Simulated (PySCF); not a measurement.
```
atom    x (Å)    y (Å)    z (Å)
   C  -0.6973   0.8725  -1.2636
   C  -0.9411  -0.1274  -0.1295
   O  -1.3176   0.4848   1.0466
   C   0.2592  -1.0617   0.1296
   C   1.3796  -0.1718   0.7442
   O   0.9382   0.5239   1.7963
   H  -1.6275   1.3856  -1.4937
   H   0.0296   1.6212  -0.9609
   H  -0.3436   0.3623  -2.1554
   H  -1.7801  -0.7852  -0.4202
   H  -0.4472   0.6890   1.5624
   H  -0.0359  -1.8126   0.8630
   H   0.6067  -1.5467  -0.7807
   H   2.1509  -0.8931   1.0817
   H   1.8219   0.4674  -0.0416
```

Geometry: GFN2-xTB.

Theory: UKS B3LYP, pcH-1 on C H O, non-relativistic, mean-field spin-orbit, GIAO (PySCF).

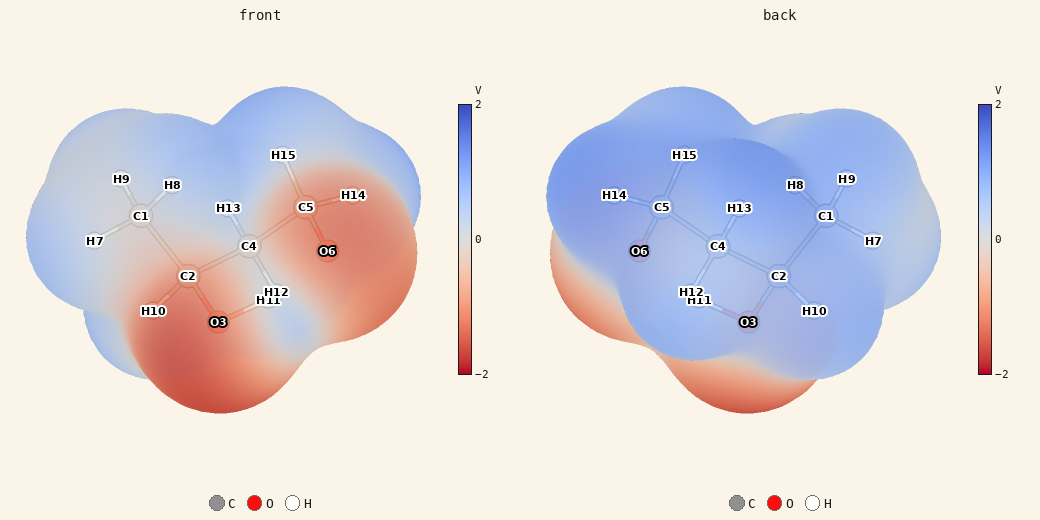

C4H9O2 (SMILES C[C@H](O)CC[O]) (doublet). The molecular electrostatic potential painted on the density surface at 0.002 e/bohr³, seen from the front and from behind; red is negative and blue positive.

Q: Where is the surface potential most negative and most positive?

A: The most negative region (about −1.6 V) lies over O3, the most positive (about +1.2 V) over H13 and H14. O3 is a likely acceptor of a hydrogen bond.

Run time: the PySCF run behind this (15 atoms in its input) took 55 s on one thread of Arm Neoverse V1, with a peak memory of 0.92 GiB. The host was shared, so the time is rough.
